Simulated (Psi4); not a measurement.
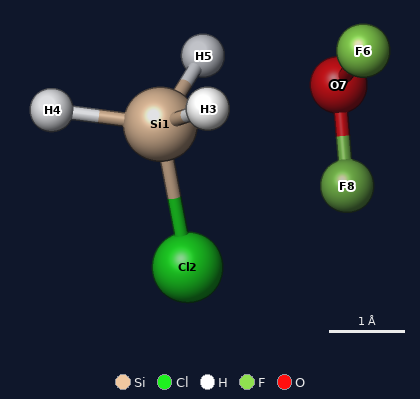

*The input geometry (ball-and-stick view, seen at a tilt; atoms are numbered from 1 in the order of the input).*

Bond lengths as drawn: Cl–Si 2.05 Å, F–O 1.37 Å and H–Si 1.48 Å.

**Interaction calculation, with input and output: SiH₃ClOF₂ (part 1 of 2)**

SiH₃ClOF₂, SMILES [SiH3]Cl.FOF, computed with SAPT0-D3BJ/aug-cc-pVDZ, RHF (Psi4 1.11).

**Input (job.dat)**
```
memory 1.6 GB

molecule dimer {
  0 1
  Si    -0.121980     0.033300    -0.022600
  Cl     1.828320    -0.498800     0.338200
  H     -0.960880    -0.473600     1.087400
  H     -0.544680    -0.571000    -1.306600
  H     -0.200780     1.510100    -0.096400
  --
  0 1
  F     -0.559470     1.766190     2.274890
  O      0.480950     2.209350     1.509370
  F      1.554530     1.435720     1.849760
  units angstrom
  symmetry c1
  no_reorient
  no_com
}

set globals {
  basis aug-cc-pVDZ
  reference rhf
  scf_type df
  freeze_core true
}

E, wfn = energy('sapt0-d3bj', return_wfn=True)
```

Launch command:
```bash
psi4 job.dat job.out -n 1
```

**What the program printed**
```
Psi4 1.11 release

   => Loading Basis Set <=

    Name: AUG-CC-PVDZ
    Role: ORBITAL
    Keyword: BASIS

   => Loading Basis Set <=

    Name: AUG-CC-PVDZ
    Role: ORBITAL
    Keyword: BASIS

  //>>>>>>>>>>>>>>>>>>>>>>>>>>>>>>>>>>>//
  //              Dimer HF             //
  //<<<<<<<<<<<<<<<<<<<<<<<<<<<<<<<<<<<//

   => Loading Basis Set <=

    Name: AUG-CC-PVDZ
    Role: ORBITAL
    Keyword: BASIS

         ---------------------------------------------------------
                                   SCF
                              RHF Reference
                        1 Threads,   1525 MiB Core
         ---------------------------------------------------------

  ==> Geometry <==

    Molecular point group: c1
    Full point group: C1

    Geometry (in Angstrom), charge = 0, multiplicity = 1:

       Center              X                  Y                   Z               Mass
    ------------   -----------------  -----------------  -----------------  -----------------
         SI          -0.121980000000     0.033300000000    -0.022600000000    27.976926534650
         CL           1.828320000000    -0.498800000000     0.338200000000    34.968852682000
         H           -0.960880000000    -0.473600000000     1.087400000000     1.007825032230
         H           -0.544680000000    -0.571000000000    -1.306600000000     1.007825032230
         H           -0.200780000000     1.510100000000    -0.096400000000     1.007825032230
         F           -0.559470000000     1.766190000000     2.274890000000    18.998403162730
         O            0.480950000000     2.209350000000     1.509370000000    15.994914619570
         F            1.554530000000     1.435720000000     1.849760000000    18.998403162730

  Running in c1 symmetry.

  Rotational constants: A =      0.09172  B =      0.04225  C =      0.03037 [cm^-1]
  Rotational constants: A =   2749.78898  B =   1266.65522  C =    910.48711 [MHz]
  Nuclear repulsion =  319.731618077075780

  Charge       = 0
  Multiplicity = 1
  Electrons    = 60
  Nalpha       = 30
  Nbeta        = 30

  ==> Algorithm <==

  SCF Algorithm Type is DF.
  DIIS enabled.
  MOM disabled.
  Fractional occupation disabled.
  Guess Type is SAD.
  Energy threshold   = 1.00e-08
  Density threshold  = 1.00e-08
  Integral threshold = 1.00e-12

  ==> Primary Basis <==

  Basis Set: AUG-CC-PVDZ
    Blend: AUG-CC-PVDZ
    Number of shells: 64
    Number of basis functions: 150
    Number of Cartesian functions: 160
    Spherical Harmonics?: true
    Max angular momentum: 2

   => Loading Basis Set <=

    Name: (AUG-CC-PVDZ AUX)
    Role: JKFIT
    Keyword: DF_BASIS_SCF

  ==> Integral Setup <==

  DFHelper Memory: AOs need 0.108 GiB; user supplied 1.118 GiB.
  SCF_SUBTYPE=INCORE selected. In-core MEM_DF algorithm will be used.
  Using in-core AOs.

  ==> MemDFJK: Density-Fitted J/K Matrices <==

    J tasked:                   Yes
    K tasked:                   Yes
    wK tasked:                   No
    Memory [MiB]:              1144
    Algorithm:                 Core
    Schwarz Cutoff:           1E-12
    Mask sparsity (%):       0.3822
    Fitting Condition:        1E-10

   => Auxiliary Basis Set <=

  Basis Set: (AUG-CC-PVDZ AUX)
    Blend: AUG-CC-PVDZ-JKFIT
    Number of shells: 200
    Number of basis functions: 610
    Number of Cartesian functions: 708
    Spherical Harmonics?: true
    Max angular momentum: 3

  Minimum eigenvalue in the overlap matrix is 3.0119755738E-04.
  Reciprocal condition number of the overlap matrix is 3.2164986147E-05.
    Using symmetric orthogonalization.

  ==> Pre-Iterations <==

  SCF Guess: Superposition of Atomic Densities via on-the-fly atomic UHF (no occupation information).

   -------------------------
    Irrep   Nso     Nmo
   -------------------------
     A        150     150
   -------------------------
    Total     150     150
   -------------------------

  ==> Iterations <==

                           Total Energy        Delta E     RMS |[F,P]|

   @DF-RHF iter SAD: -1022.91272078898965   -1.02291e+03   0.00000e+00
   @DF-RHF iter   1: -1023.55622875361212   -6.43508e-01   3.18757e-03 DIIS/ADIIS
   @DF-RHF iter   2: -1023.63577549213721   -7.95467e-02   1.98305e-03 DIIS/ADIIS
   @DF-RHF iter   3: -1023.66457543454362   -2.87999e-02   4.62371e-04 DIIS/ADIIS
   @DF-RHF iter   4: -1023.66700592811901   -2.43049e-03   1.42948e-04 DIIS/ADIIS
   @DF-RHF iter   5: -1023.66732077417942   -3.14846e-04   2.70298e-05 DIIS
   @DF-RHF iter   6: -1023.66733956951828   -1.87953e-05   9.52004e-06 DIIS
   @DF-RHF iter   7: -1023.66734233042189   -2.76090e-06   3.45294e-06 DIIS
   @DF-RHF iter   8: -1023.66734275338217   -4.22960e-07   1.52629e-06 DIIS
   @DF-RHF iter   9: -1023.66734283775861   -8.43764e-08   7.10393e-07 DIIS
   @DF-RHF iter  10: -1023.66734285959637   -2.18378e-08   3.78942e-07 DIIS
   @DF-RHF iter  11: -1023.66734286798624   -8.38986e-09   1.44276e-07 DIIS
   @DF-RHF iter  12: -1023.66734286918120   -1.19496e-09   3.95426e-08 DIIS
   @DF-RHF iter  13: -1023.66734286924873   -6.75300e-11   9.68752e-09 DIIS
  Energy and wave function converged.

  ==> Post-Iterations <==

    Orbital Energies [Eh]
    ---------------------

    Doubly Occupied:

       1A   -104.816860     2A    -68.824512     3A    -26.429389
       4A    -26.424225     5A    -20.830804     6A    -10.546557
       7A     -8.013762     8A     -8.011203     9A     -8.011130
      10A     -6.169433    11A     -4.276352    12A     -4.275154
      13A     -4.274611    14A     -1.802960    15A     -1.672611
      16A     -1.298633    17A     -1.097515    18A     -0.864190
      19A     -0.836948    20A     -0.832120    21A     -0.750468
      22A     -0.721994    23A     -0.699334    24A     -0.667953
      25A     -0.600382    26A     -0.523394    27A     -0.519820
      28A     -0.506575    29A     -0.443295    30A     -0.433183

    Virtual:

      31A      0.040499    32A      0.052708    33A      0.059916
      34A      0.065264    35A      0.082690    36A      0.092520
      37A      0.113371    38A      0.124514    39A      0.138519
      40A      0.152022    41A      0.158923    42A      0.166659
      43A      0.177489    44A      0.196129    45A      0.197897
      46A      0.221406    47A      0.226945    48A      0.238709
      49A      0.246680    50A      0.255208    51A      0.264538
      52A      0.283259    53A      0.293000    54A      0.315890
      55A      0.321427    56A      0.335590    57A      0.345099
      58A      0.365857    59A      0.382235    60A      0.405188
      61A      0.406053    62A      0.423381    63A      0.453578
      64A      0.458552    65A      0.483804    66A      0.491112
      67A      0.507188    68A      0.536438    69A      0.545340
      70A      0.554042    71A      0.571512    72A      0.579654
      73A      0.598264    74A      0.603112    75A      0.619198
      76A      0.643762    77A      0.668653    78A      0.684716
      79A      0.718911    80A      0.731153    81A      0.797774
      82A      0.844180    83A      0.859387    84A      0.883524
      85A      0.971460    86A      0.986168    87A      0.987053
      88A      1.056742    89A      1.060385    90A      1.074612
      91A      1.108993    92A      1.135055    93A      1.140848
      94A      1.174142    95A      1.216955    96A      1.269800
      97A      1.314218    98A      1.375145    99A      1.400308
     100A      1.434572   101A      1.460608   102A      1.485254
     103A      1.506098   104A      1.520967   105A      1.531390
     106A      1.541734   107A      1.555406   108A      1.566289
     109A      1.573480   110A      1.611104   111A      1.623985
     112A      1.641722   113A      1.648983   114A      1.695711
     115A      1.768299   116A      1.811692   117A      1.854270
     118A      1.897476   119A      1.921744   120A      1.962196
     121A      1.986364   122A      2.033015   123A      2.046899
     124A      2.086740   125A      2.115206   126A      2.166230
     127A      2.187418   128A      2.253472   129A      2.318676
     130A      2.353524   131A      2.414337   132A      2.420241
     133A      2.505819   134A      3.281878   135A      3.410283
     136A      3.535819   137A      3.577446   138A      3.688848
     139A      4.113769   140A      4.396132   141A      4.836986
     142A      4.865702   143A      4.901225   144A      4.919917
     145A      4.955750   146A      4.984164   147A      5.031505
     148A      5.064368   149A      5.097793   150A      5.176315

    Final Occupation by Irrep:
              A
    DOCC [    30 ]
    NA   [    30 ]
    NB   [    30 ]

  @DF-RHF Final Energy: -1023.66734286924873

   => Energetics <=

    Nuclear Repulsion Energy =            319.7316180770757796
    One-Electron Energy =               -2056.4471883376613732
    Two-Electron Energy =                 713.0482273913368090
    Total Energy =                      -1023.6673428692487278

Computation Completed

Properties will be evaluated at   0.000000,   0.000000,   0.000000 [a0]

Properties computed using the SCF density matrix

 Multipole Moments:

 ------------------------------------------------------------------------------------
     Multipole            Electronic (a.u.)      Nuclear  (a.u.)        Total (a.u.)
 ------------------------------------------------------------------------------------

 L = 1.  Multiply by 2.5417464519 to convert [e a0] to [Debye]
 Dipole X            :        -76.9763070           76.4781990           -0.4981081
 Dipole Y            :        -73.1317431           73.5936643            0.4619212
 Dipole Z            :       -102.6047550          102.6389816            0.0342266
 Magnitude           :                                                    0.6801869

 ------------------------------------------------------------------------------------

	total time  =          2 seconds =       0.03 minutes

  //>>>>>>>>>>>>>>>>>>>>>>>>>>>>>>>>>>>//
  //            Monomer A HF           //
  //<<<<<<<<<<<<<<<<<<<<<<<<<<<<<<<<<<<//

  ==> Geometry <==

    Molecular point group: c1
    Full point group: C1

    Geometry (in Angstrom), charge = 0, multiplicity = 1:

       Center              X                  Y                   Z               Mass
    ------------   -----------------  -----------------  -----------------  -----------------
         SI          -0.121980000000     0.033300000000    -0.022600000000    27.976926534650
         CL           1.828320000000    -0.498800000000     0.338200000000    34.968852682000
         H           -0.960880000000    -0.473600000000     1.087400000000     1.007825032230
         H           -0.544680000000    -0.571000000000    -1.306600000000     1.007825032230
         H           -0.200780000000     1.510100000000    -0.096400000000     1.007825032230
      Gh(F)          -0.559470000000     1.766190000000     2.274890000000    18.998403162730
      Gh(O)           0.480950000000     2.209350000000     1.509370000000    15.994914619570
      Gh(F)           1.554530000000     1.435720000000     1.849760000000    18.998403162730

  Running in c1 symmetry.

  Rotational constants: A =      0.09172  B =      0.04225  C =      0.03037 [cm^-1]
  Rotational constants: A =   2749.78898  B =   1266.65522  C =    910.48711 [MHz]
  Nuclear repulsion =   86.337218216617615

  Charge       = 0
  Multiplicity = 1
  Electrons    = 34
  Nalpha       = 17
  Nbeta        = 17

  ==> Iterations <==

                           Total Energy        Delta E     RMS |[F,P]|

   @DF-RHF iter SAD:  -749.82531106298643   -7.49825e+02   0.00000e+00
   @DF-RHF iter   1:  -750.20315002021721   -3.77839e-01   9.34117e-04 DIIS/ADIIS
   @DF-RHF iter   2:  -750.22365907094218   -2.05091e-02   2.92323e-04 DIIS/ADIIS
   @DF-RHF iter   3:  -750.22578473439205   -2.12566e-03   1.05819e-04 DIIS/ADIIS
   @DF-RHF iter   4:  -750.22609507060963   -3.10336e-04   1.29639e-05 DIIS
   @DF-RHF iter   5:  -750.22610093926528   -5.86866e-06   3.15161e-06 DIIS
   @DF-RHF iter   6:  -750.22610120693162   -2.67666e-07   7.01120e-07 DIIS
   @DF-RHF iter   7:  -750.22610121956347   -1.26319e-08   1.43279e-07 DIIS
   @DF-RHF iter   8:  -750.22610122028834   -7.24867e-10   3.16728e-08 DIIS
   @DF-RHF iter   9:  -750.22610122033200   -4.36557e-11   5.63165e-09 DIIS
  Energy and wave function converged.

  ==> Post-Iterations <==

    Final Occupation by Irrep:
              A
    DOCC [    17 ]
    NA   [    17 ]
    NB   [    17 ]

  @DF-RHF Final Energy:  -750.22610122033200

   => Energetics <=

    Nuclear Repulsion Energy =             86.3372182166176145
    One-Electron Energy =               -1209.8016907648611777
    Two-Electron Energy =                 373.2383713279115227
    Total Energy =                       -750.2261012203319979

Computation Completed

Properties will be evaluated at   0.000000,   0.000000,   0.000000 [a0]

Properties computed using the SCF density matrix

 Multipole Moments:

 ------------------------------------------------------------------------------------
     Multipole            Electronic (a.u.)      Nuclear  (a.u.)        Total (a.u.)
 ------------------------------------------------------------------------------------

 L = 1.  Multiply by 2.5417464519 to convert [e a0] to [Debye]
 Dipole X            :        -52.8603714           52.2837708           -0.5766006
 Dipole Y            :         14.4222480          -14.2634638            0.1587842
 Dipole Z            :         -9.7755599            9.6704845           -0.1050754
 Magnitude           :                                                    0.6072244
```

Run time: the Psi4 run behind this (8 atoms in its input) needed 11 s on one thread of Intel Xeon 6975P-C (Granite Rapids). The host was shared with other jobs, which can slow a run.
